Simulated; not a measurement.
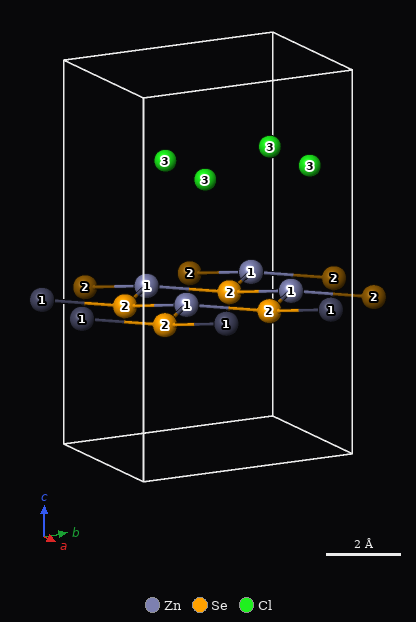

The input geometry (ball-and-stick view of the 2 × 2 repeat of the cell, with the vacuum cut short, seen slightly off an axis; neighbours outside the cell are drawn fainter; atoms are numbered from 1 in the order of the input). An atom can appear more than once, as a periodic image.

ZnSeCl: single-point calculation

ZnSeCl (slab, 3 atoms in the cell), computed with DFT PBE+D3(BJ), scalar-relativistic, plane waves, PAW, PAW set soft_1, spin-polarised.

Figures and captions count atoms from 1; the log counts them from 0 in places.

### The program's output
```
Engine: dft, aarch64-unknown-linux-gnu
Pseudopotentials: kind: paw
Pseudopotential: Zn, paw, valence charge 12, recommended cutoff 420 eV (normal), [file]
Pseudopotential: Se, paw, valence charge 16, recommended cutoff 420 eV (normal), [file]
Pseudopotential: Cl, paw, valence charge 7, recommended cutoff 420 eV (normal), [file]
Functional definition: PBE
  parameter kappa = 0.804
  parameter beta = 0.06672455060314922
  exchange = pbe_x(kappa = kappa, mu = beta*pi^2/3)
  correlation = pbe_c(beta = beta)
Crystal: 3 atoms, lattice volume = 251.286 Å³
Basis set: ecut = 420 eV, 4907 PW (Γ), exchange–correlation on 60×60×240 points (8 copies of the dense FFT grid, shifted against one another)
Bands: 22, of which v1, the nominal top of the filled ones, is band 18 counted from 1 (17 counted from 0)
Symmetry: 1 space group operations
k-points: 41 of 81 (time reversal used)
Non-local potential: Zn, projectors of the file, l = 0: 2, l = 1: 2, l = 2: 3, l = 3: 1
Non-local potential: Se, projectors of the file, l = 0: 2, l = 1: 2, l = 2: 3, l = 3: 1
Non-local potential: Cl, projectors of the file, l = 0: 2, l = 1: 2, l = 2: 1
PAW form: soft (Blöchl's): semilocal exchange-correlation on the pseudo side does not see the compensation charge
PAW one-centre angular grid: Zn, 590 points (default); XC on 64 Gauss nodes
PAW one-centre angular grid: Se, 590 points (default); XC on 64 Gauss nodes
PAW one-centre angular grid: Cl, 110 points (default); XC on 64 Gauss nodes
Starting moments: Σ|m| = 1 μB on 1 of 3 sites
Initial wavefunctions: pseudopotential atomic-orbital guess
Functional: x = pbe(κ = 0.804, μ = 0.2195149727645171), c = pbe(β = 0.06672455060314922)
SCF iter   1: F=—  HF=-9869.107718 eV  |F-HF|=—  |Δ(HF+E_count)|=         —  Δρ=2.28e-2 (↑1.06e-2 ↓2.28e-2)  dr2=1.23e1  dr2_m=2.39e-1  M=0.094 μB ∫|m|=0.170 μB  β_m=0.30  ethr=3.10e-3  p=0.000 e·Å  D=1.83e-6 V/Å  ΔV_dip=-0.00 eV  dr2_dipole=3.58e0  V_vac-E_F(+/−)=7.07/7.07 eV  ⟨swp⟩=7.7  Hψ=10285  notcnv=0
efield: sawtooth ramp at fractional position 0.8091 (placed from the atoms, in the widest stretch of the axis that holds none; the zero of the levels goes with the place), width 0.0400; the density the first Hamiltonian is built on has a dipole p = 0.000 e·Å; the dipole correction subtracts the counter field D = 1.83e-6 V/Å, which shifts the + side's vacuum level by -0.00 eV against the − side's; the planar-averaged density in the ramp window peaks in size at 7.4e-6 e/Å³
preconditioner: auto → LDOS  [metal: Δε(μ)=0.000 eV  Ē_g=10.201 eV  σ=0.050 eV  W_gap=0.00  n_scr=40 (ndim 8)  ℏωp=11.7 eV  f_vac=0.608  D(μ)=6.51/eV (n_scr^D=54)]
spin=Collinear: LDOS preconditioning applied to the charge; magnetization (m = ρ↑ − ρ↓) channel mixes plain (no charge-response kernel on spin).
SCF iter   2: F=—  HF=-9868.310185 eV  |F-HF|=—  |Δ(HF+E_count)|=   7.98e-1  Δρ=1.18e-2 (↑8.64e-3 ↓1.18e-2)  dr2=3.37e0  dr2_m=2.62e-2  M=0.590 μB ∫|m|=0.601 μB  β_m=0.30  ethr=3.10e-3  p=-0.089 e·Å  D=-6.38e-2 V/Å  ΔV_dip=1.12 eV  dr2_dipole=8.31e-1  V_vac-E_F(+/−)=7.91/6.79 eV  ⟨swp⟩=2.5  Hψ=2840  notcnv=0  defer=9  κ⁻¹=1.0e0(r=1)
SCF iter   3: F=—  HF=-9868.165399 eV  |F-HF|=—  |Δ(HF+E_count)|=   1.45e-1  Δρ=1.36e-2 (↑6.96e-3 ↓1.36e-2)  dr2=1.57e0  dr2_m=7.90e-2  M=1.000 μB ∫|m|=1.013 μB  β_m=1.00  ethr=3.10e-3  p=-0.179 e·Å  D=-1.29e-1 V/Å  ΔV_dip=2.26 eV  dr2_dipole=1.86e-1  V_vac-E_F(+/−)=8.19/5.93 eV  ⟨swp⟩=2.7  Hψ=2811  notcnv=0  defer=5  κ⁻¹=1.3e-3(r=2)
SCF iter   4: F=—  HF=-9868.070496 eV  |F-HF|=—  |Δ(HF+E_count)|=   9.49e-2  Δρ=1.79e-2 (↑4.26e-3 ↓1.79e-2)  dr2=5.92e0  dr2_m=1.86e-1  M=0.328 μB ∫|m|=0.369 μB  β_m=0.30  ethr=3.10e-3  p=-0.108 e·Å  D=-7.79e-2 V/Å  ΔV_dip=1.37 eV  dr2_dipole=1.82e0  V_vac-E_F(+/−)=7.88/6.51 eV  ⟨swp⟩=3.1  Hψ=3902  notcnv=0  defer=12  κ⁻¹=4.9e-4(r=3)
SCF iter   5: F=—  HF=-9867.960751 eV  |F-HF|=—  |Δ(HF+E_count)|=   1.10e-1  Δρ=5.60e-3 (↑2.97e-3 ↓5.60e-3)  dr2=4.39e-1  dr2_m=1.59e-2  M=1.000 μB ∫|m|=1.007 μB  β_m=1.00  ethr=3.10e-3  p=-0.189 e·Å  D=-1.36e-1 V/Å  ΔV_dip=2.39 eV  dr2_dipole=1.01e-1  V_vac-E_F(+/−)=8.28/5.89 eV  ⟨swp⟩=2.5  Hψ=2908  notcnv=0  defer=5  κ⁻¹=2.9e-4(r=4)
SCF iter   6: F=—  HF=-9867.990607 eV  |F-HF|=—  |Δ(HF+E_count)|=   2.99e-2  Δρ=5.52e-3 (↑3.52e-3 ↓5.52e-3)  dr2=5.93e-1  dr2_m=5.00e-3  M=1.000 μB ∫|m|=1.015 μB  β_m=1.00  ethr=1.26e-3  p=-0.193 e·Å  D=-1.39e-1 V/Å  ΔV_dip=2.44 eV  dr2_dipole=1.39e-1  V_vac-E_F(+/−)=8.18/5.73 eV  ⟨swp⟩=1.1  Hψ=2307  notcnv=0  defer=2  κ⁻¹=2.1e-4(r=5)
SCF iter   7: F=—  HF=-9868.001593 eV  |F-HF|=—  |Δ(HF+E_count)|=   1.10e-2  Δρ=6.21e-3 (↑4.25e-3 ↓6.21e-3)  dr2=6.19e-1  dr2_m=4.05e-3  M=1.000 μB ∫|m|=1.014 μB  β_m=1.20  ethr=1.26e-3  p=-0.194 e·Å  D=-1.40e-1 V/Å  ΔV_dip=2.45 eV  dr2_dipole=1.38e-1  V_vac-E_F(+/−)=8.16/5.70 eV  ⟨swp⟩=1.1  Hψ=1819  notcnv=0  defer=2
Mixer restart at iter 7: flushing history
spin-set hold released at iteration 7 (site moments contracting): the magnetisation degrees of freedom join the quasi-Newton model from the next iteration; the mixer history was flushed
SCF iter   8: F=—  HF=-9867.958090 eV  |F-HF|=—  |Δ(HF+E_count)|=   4.35e-2  Δρ=4.72e-3 (↑3.90e-3 ↓4.72e-3)  dr2=3.44e-1  dr2_m=2.37e-3  M=1.000 μB ∫|m|=1.013 μB  β_m=0.64  ethr=1.26e-3  p=-0.177 e·Å  D=-1.27e-1 V/Å  ΔV_dip=2.23 eV  dr2_dipole=6.95e-2  V_vac-E_F(+/−)=8.12/5.89 eV  ⟨swp⟩=1.6  Hψ=1895  notcnv=0  defer=2
density mixer auto → msr1: a metal under ldos (density of states about μ 1.23 of a free-electron gas's, 40 screened modes)
SCF iter   9: F=—  HF=-9867.965276 eV  |F-HF|=—  |Δ(HF+E_count)|=   7.19e-3  Δρ=1.06e-2 (↑2.29e-3 ↓1.06e-2)  dr2=1.64e0  dr2_m=6.96e-2  M=0.861 μB ∫|m|=0.889 μB  β_m=0.66  ethr=9.83e-4  p=-0.137 e·Å  D=-9.86e-2 V/Å  ΔV_dip=1.73 eV  dr2_dipole=4.86e-1  V_vac-E_F(+/−)=7.89/6.16 eV  ⟨swp⟩=2.6  Hψ=3261  notcnv=0  defer=9  recentre
SCF iter  10: F=—  HF=-9867.930144 eV  |F-HF|=—  |Δ(HF+E_count)|=   3.51e-2  Δρ=3.20e-3 (↑8.95e-4 ↓3.20e-3)  dr2=5.57e-2  dr2_m=8.99e-3  M=0.999 μB ∫|m|=1.014 μB  β_m=0.68  ethr=9.83e-4  p=-0.159 e·Å  D=-1.14e-1 V/Å  ΔV_dip=2.01 eV  dr2_dipole=1.81e-2  V_vac-E_F(+/−)=8.07/6.07 eV  ⟨swp⟩=2.1  Hψ=2572  notcnv=0  defer=8
SCF iter  11: F=—  HF=-9867.937207 eV  |F-HF|=—  |Δ(HF+E_count)|=   7.06e-3  Δρ=1.22e-3 (↑6.11e-4 ↓1.22e-3)  dr2=1.18e-2  dr2_m=1.26e-3  M=1.000 μB ∫|m|=1.020 μB  β_m=0.84  ethr=1.59e-4  p=-0.176 e·Å  D=-1.27e-1 V/Å  ΔV_dip=2.23 eV  dr2_dipole=2.39e-3  V_vac-E_F(+/−)=8.18/5.95 eV  ⟨swp⟩=2.2  Hψ=2993  notcnv=0  defer=1
SCF iter  12: F=—  HF=-9867.940370 eV  |F-HF|=—  |Δ(HF+E_count)|=   3.16e-3  Δρ=1.36e-3 (↑9.08e-4 ↓1.36e-3)  dr2=6.25e-3  dr2_m=1.03e-3  M=1.000 μB ∫|m|=1.019 μB  β_m=0.71  ethr=3.36e-5  p=-0.176 e·Å  D=-1.27e-1 V/Å  ΔV_dip=2.23 eV  dr2_dipole=3.17e-4  V_vac-E_F(+/−)=8.19/5.96 eV  ⟨swp⟩=2.0  Hψ=3340  notcnv=0  defer=1
SCF iter  13: F=—  HF=-9867.941407 eV  |F-HF|=—  |Δ(HF+E_count)|=   1.04e-3  Δρ=9.60e-4 (↑3.58e-4 ↓9.60e-4)  dr2=2.42e-2  dr2_m=4.29e-4  M=1.000 μB ∫|m|=1.021 μB  β_m=0.60  ethr=1.79e-5  p=-0.184 e·Å  D=-1.32e-1 V/Å  ΔV_dip=2.32 eV  dr2_dipole=6.95e-3  V_vac-E_F(+/−)=8.25/5.92 eV  ⟨swp⟩=2.1  Hψ=3311  notcnv=0  defer=1  recentre
SCF iter  14: F=—  HF=-9867.940441 eV  |F-HF|=—  |Δ(HF+E_count)|=   9.66e-4  Δρ=3.91e-4 (↑3.79e-4 ↓3.91e-4)  dr2=3.33e-3  dr2_m=1.46e-4  M=1.000 μB ∫|m|=1.020 μB  β_m=0.77  ethr=1.79e-5  p=-0.182 e·Å  D=-1.31e-1 V/Å  ΔV_dip=2.30 eV  dr2_dipole=9.75e-4  V_vac-E_F(+/−)=8.24/5.94 eV  ⟨swp⟩=1.7  Hψ=2127  notcnv=0  defer=1
SCF iter  15: F=—  HF=-9867.940710 eV  |F-HF|=—  |Δ(HF+E_count)|=   2.69e-4  Δρ=2.66e-4 (↑5.64e-5 ↓2.66e-4)  dr2=7.67e-4  dr2_m=5.02e-5  M=1.000 μB ∫|m|=1.023 μB  β_m=0.85  ethr=9.52e-6  p=-0.181 e·Å  D=-1.30e-1 V/Å  ΔV_dip=2.29 eV  dr2_dipole=2.16e-4  V_vac-E_F(+/−)=8.23/5.94 eV  ⟨swp⟩=1.6  Hψ=2529  notcnv=0  defer=1
SCF iter  16: F=—  HF=-9867.940711 eV  |F-HF|=—  |Δ(HF+E_count)|=   1.15e-6  Δρ=1.41e-4 (↑3.93e-5 ↓1.41e-4)  dr2=3.87e-4  dr2_m=1.05e-5  M=1.000 μB ∫|m|=1.024 μB  β_m=0.80  ethr=2.19e-6  p=-0.182 e·Å  D=-1.31e-1 V/Å  ΔV_dip=2.29 eV  dr2_dipole=1.00e-4  V_vac-E_F(+/−)=8.23/5.93 eV  ⟨swp⟩=1.0  Hψ=1931  notcnv=0  defer=1
SCF iter  17: F=—  HF=-9867.940699 eV  |F-HF|=—  |Δ(HF+E_count)|=   1.26e-5  Δρ=2.28e-5 (↑1.04e-5 ↓2.28e-5)  dr2=1.26e-6  dr2_m=3.83e-7  M=1.000 μB ∫|m|=1.024 μB  β_m=0.81  ethr=1.11e-6  p=-0.182 e·Å  D=-1.31e-1 V/Å  ΔV_dip=2.30 eV  dr2_dipole=1.30e-7  V_vac-E_F(+/−)=8.23/5.93 eV  ⟨swp⟩=1.5  Hψ=1843  notcnv=0  defer=1
SCF iter  18: F=—  HF=-9867.940714 eV  |F-HF|=—  |Δ(HF+E_count)|=   1.52e-5  Δρ=1.24e-5 (↑5.35e-6 ↓1.24e-5)  dr2=7.73e-7  dr2_m=7.67e-8  M=1.000 μB ∫|m|=1.024 μB  β_m=0.81  ethr=3.60e-9  p=-0.182 e·Å  D=-1.31e-1 V/Å  ΔV_dip=2.30 eV  dr2_dipole=6.90e-8  V_vac-E_F(+/−)=8.23/5.93 eV  ⟨swp⟩=2.1  Hψ=3005  notcnv=0  defer=1
SCF iter  19: F=—  HF=-9867.940714 eV  |F-HF|=—  |Δ(HF+E_count)|=   2.94e-8  Δρ=4.99e-6 (↑1.33e-6 ↓4.99e-6)  dr2=5.64e-8  dr2_m=1.65e-8  M=1.000 μB ∫|m|=1.024 μB  β_m=0.80  ethr=2.86e-10  p=-0.182 e·Å  D=-1.31e-1 V/Å  ΔV_dip=2.30 eV  dr2_dipole=5.83e-9  V_vac-E_F(+/−)=8.23/5.93 eV  ⟨swp⟩=5.7  Hψ=9214  notcnv=0
SCF iter  20: F=—  HF=-9867.940714 eV  |F-HF|=—  |Δ(HF+E_count)|=   2.70e-8  Δρ=1.69e-6 (↑4.47e-7 ↓1.69e-6)  dr2=5.40e-9  dr2_m=1.70e-9  M=1.000 μB ∫|m|=1.024 μB  β_m=0.82  ethr=1.61e-10  p=-0.182 e·Å  D=-1.31e-1 V/Å  ΔV_dip=2.30 eV  dr2_dipole=2.17e-12  V_vac-E_F(+/−)=8.23/5.93 eV  ⟨swp⟩=5.6  Hψ=6981  notcnv=0
SCF iter  21: F=-9867.940714 eV  HF=-9867.940714 eV  |F-HF|=1.42e-10  |Δ(HF+E_count)|=   6.03e-9  Δρ=8.11e-7 (↑2.16e-7 ↓8.11e-7)  dr2=1.76e-9  dr2_m=3.77e-10  M=1.000 μB ∫|m|=1.024 μB  ethr=1.54e-11  p=-0.182 e·Å  D=-1.31e-1 V/Å  ΔV_dip=2.30 eV  dr2_dipole=2.45e-10  V_vac-E_F(+/−)=8.23/5.93 eV  ⟨swp⟩=4.5  Hψ=6228  notcnv=0
SCF 1 converged in 21 iterations: F = -9867.940714 eV  dr2 = 1.76e-9
  greatest PAW one-centre occupation: 1.000 electrons in one spin orbital (limit 2), on the Se atom at site 1 (counted from 0), in its partial waves of l = 2
```

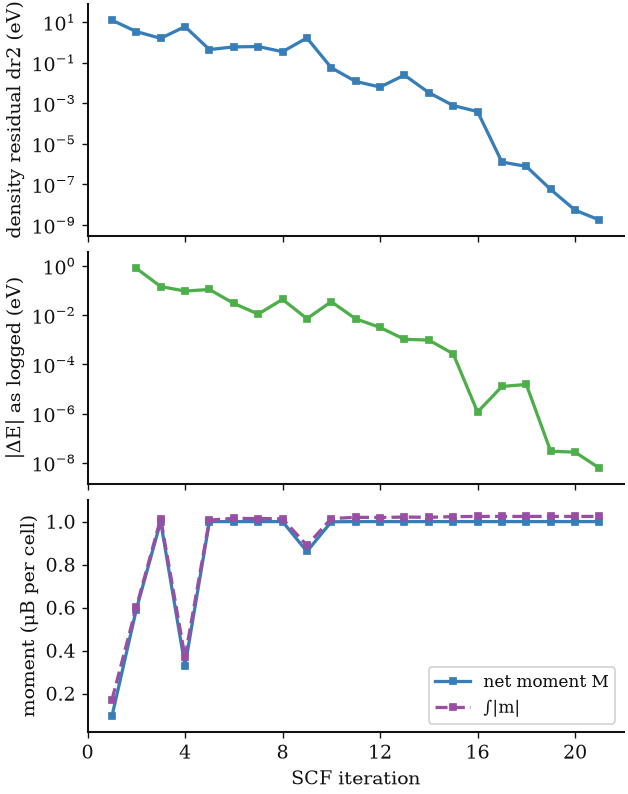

Convergence of the self-consistent field: density residual dr2, size of the energy change and magnetic moment against the SCF iteration. The residual falls unevenly and jumps up by a factor of two or more 3 times on the way down. The net moment goes from 0.1 to 1.0 μB per cell.

```
SCF converged after 21 iterations
Magnetization: 1.0000 μB (18.0000 up, 17.0000 down)
Absolute magnetization: 1.0219 μB (∫|ρ↑−ρ↓|, with the PAW one-centre terms)
Spin contamination: 0.0016 ħ² per cell (⟨S²⟩ above its minimum at these occupations)
Per-site moments (μB) at R_I (Å): [(0.003066952478608999, 0.9739559586216089), (0.09026491564939305, 0.9739559586216089), (0.7912281745149063, 1.4477692023802922)]
Free energy (F): -9867.940714 eV
Harris-Foulkes:  -9867.940714 eV  (|F-HF|=1.42e-10)
Internal energy: -9867.935582 eV  (E = F + TS)
E sigma→0 (E₀):  -9867.938148 eV
Entropy (-TS):   -0.005132 eV (-1.711 meV/atom)
Fermi energy:    -3.939874 eV
Dipole field:    D = -0.130781 V/Å  (p = -0.181615 e·Å, saw-weighted, corrected)
Work function:   Φ+ = 8.2262 eV   Φ− = 5.9302 eV
Levels:          The Fermi level and band energies are counted from a zero that moves with the ramp; work functions are not
--- Per-component energies (eV) ---
  E_band       = -727.472538
  E_kinetic    = 406.297634
  E_local      = -17814.630087  (includes V_loc(G=0)·N_el)
  E_nonlocal   = 497.237438
  E_hartree    = 8526.133818
  E_xc         = -267.569095
  E_vxc        = -253.070052  (∫ρ·V_xc dr)
  E_paw        = -4686.868283  (= ΣΔE_a)
  E_vpaw       = -611.113705  (= ΣTr[D̂ρ^β])
  E_aug_tail   = -0.000520  (compensation charges beyond the density's cutoff)
  E_efield     = 0.011876  (sawtooth field / dipole correction)
  E_vefield    = -4.457551  (∫n·V_field dr)
  E_ewald      = 3471.869014
  E_disp       = -0.417376  (pairwise vdW)
  E_smearing   = -0.005132  (= −TS)
  E_closure    = 0.000000  (closes the sum)
  Σ components = -9867.940714   (vs F -9867.940714, Δ=0.00e0)
--- Forces (eV/Å), atoms counted from 1 ---
  atom   1  Zn    -0.04310272     0.02455776     0.41514496
  atom   2  Se    -0.02021518     0.00969816    -0.07253991
  atom   3  Cl     0.06331773    -0.03425078    -0.34251305
  max |Σ_I F_I| component: 9.20e-5 eV/Å
--- Band table (eV; the first three rows and the last of 82) ---
  k-point 0 ↑: bands = ["-50.4475", "-50.4474", "-50.3968", "-50.3955", "-50.3845", "-17.1128", "-16.4071", "-10.3578", "-10.3575", "-9.8931", "-9.8902", "-9.8142", "-5.8376", "-4.7650", "-4.5908", "-4.5240", "-4.1153", "-4.1074", "-2.0434", "1.5521", "2.5601", "2.6574"]
  k-point 1 ↑: bands = ["-50.4476", "-50.4474", "-50.3968", "-50.3955", "-50.3844", "-17.0986", "-16.3477", "-10.3550", "-10.3309", "-9.9057", "-9.8940", "-9.8057", "-5.7715", "-5.0047", "-4.8139", "-4.5824", "-4.5359", "-4.3022", "-1.2453", "1.6708", "2.4628", "2.6357"]
  k-point 2 ↑: bands = ["-50.4476", "-50.4473", "-50.3968", "-50.3955", "-50.3844", "-17.0625", "-16.1895", "-10.3327", "-10.2604", "-9.9384", "-9.8967", "-9.7886", "-6.3841", "-5.4524", "-5.0470", "-4.7546", "-4.6393", "-4.4942", "-0.3945", "1.8335", "2.2393", "2.9325"]
  k-point 40 ↓: bands = ["-50.4431", "-50.4429", "-50.3709", "-50.3693", "-50.3515", "-16.1651", "-15.7638", "-10.2139", "-10.1082", "-9.9677", "-9.8936", "-9.7397", "-7.8664", "-5.6701", "-4.7330", "-4.4178", "-4.0346", "-3.9042", "0.2475", "1.0850", "3.2825", "4.3478"]
--- Löwdin populations: 3 sites ---
  site symbol       q [e]    m [muB]
     0     Zn     10.7174    -0.0022
     1     Se     16.9553     0.1866
     2     Cl      7.1533     0.8214
  spilling = 0.004970 (of n_electrons = 35.000000)
```

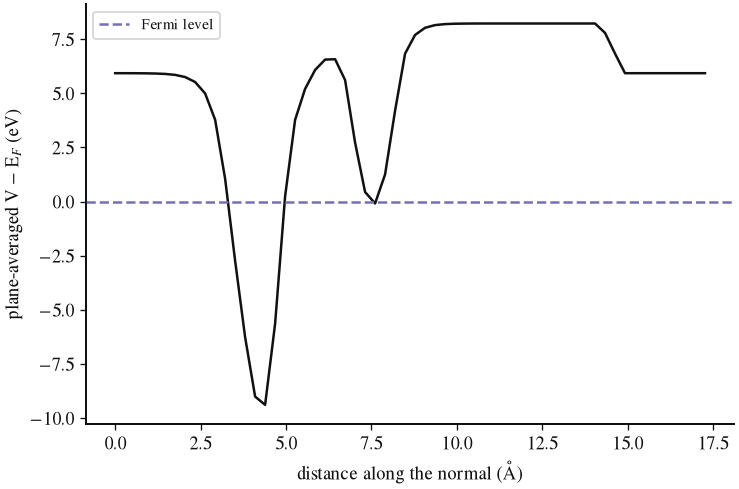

Plane average of the electrostatic potential energy of an electron across the cell, from the Fermi level. The vacuum level lies 8.23 eV above the Fermi level on the upper side and 5.93 eV on the lower.

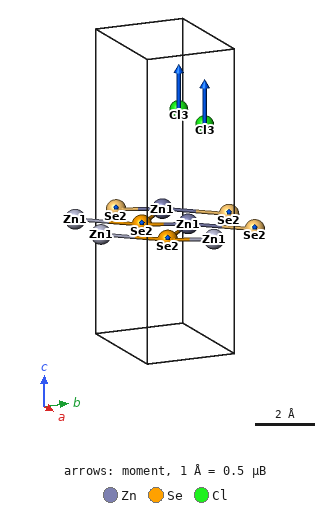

Magnetic moments of the sites as blue arrows (ball-and-stick view of the 2 × 1 repeat of the cell, with the vacuum cut short, seen slightly off an axis; neighbours outside the cell are drawn fainter; atoms are numbered from 1 in the order of the input); small moments hardly show. The run is collinear, so the axis drawn is arbitrary. Site moments: Cl3 (0.79 μB); Se2 (0.09 μB). They are counted near the atoms and needn't add up to the moment of the cell.

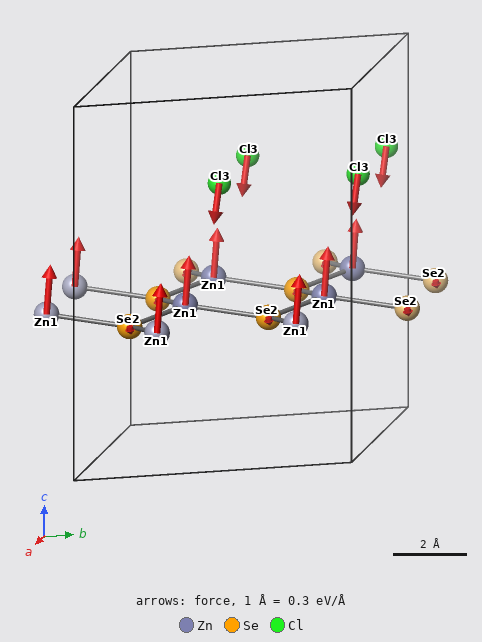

Forces on the atoms as red arrows (ball-and-stick view of the 2 × 2 repeat of the cell, with the vacuum cut short, seen slightly off an axis; neighbours outside the cell are drawn fainter; atoms are numbered from 1 in the order of the input). The largest act on Zn1 (0.42 eV/Å); Cl3 (0.35 eV/Å). The geometry is not a stationary point of this energy.

The run was set up as follows.

### Input file
```yaml
crystal:
  lattice:
    - [4.0653987105, 0.0, 0.0]
    - [-2.0326993553, 3.5207385598, 0.0]
    - [0.0, 0.0, 17.5562478029]
  atoms:
    - { symbol: Zn, position: [0.3333333333, 0.6666666667, 0.2424349355] }
    - { symbol: Se, position: [0.6666666667, 0.3333333333, 0.2278391172] }
    - { symbol: Cl, position: [1.2222222222, 0.8888888889, 0.4304022071], spin: 1.0 }
basis:
  ecutwfc: 420
kpoints:
  mp_grid: { grid: [9, 9, 1] }
hamiltonian:
  xc: pbe
  pseudopotentials: { kind: paw, paw: { folder: soft_1 } }
  dispersion: d3bj
scf:
  occupations: { method: gaussian, width: 0.05 }
output:
  forces: true
  eigenvalues: true
  populations: true
magnetization:
  spin_polarized: true
efield:
  axis: 3
  dipole_correction: true
  ramp_width: 0.04
```

Launch command:
```bash
dft run input.yaml --threads 1 --pin off --max-ram 3072MiB --backend cpu --events-out ev --progress --plain --runs-dir out
```

### Summary

| quantity | value |
| --- | --- |
| outcome | converged |
| electrons treated | 35 |
| free energy | −9867.9407 eV |
| work function, top face | 8.23 eV |
| work function, bottom face | 5.93 eV |
| Fermi energy | −3.940 eV |
| gap on the k-point mesh | none (metallic) |
| net moment of the cell | 1.00 μB |
| integrated absolute moment | 1.02 μB |
| work function (upper face) | 8.23 eV |
| largest force (length of the vector) | 0.418 eV/Å |
| hardware | 1 thread of Arm Neoverse V2, 24 GiB of memory available, shared host |
| wall time | 74 s |
| peak memory | 0.67 GiB |
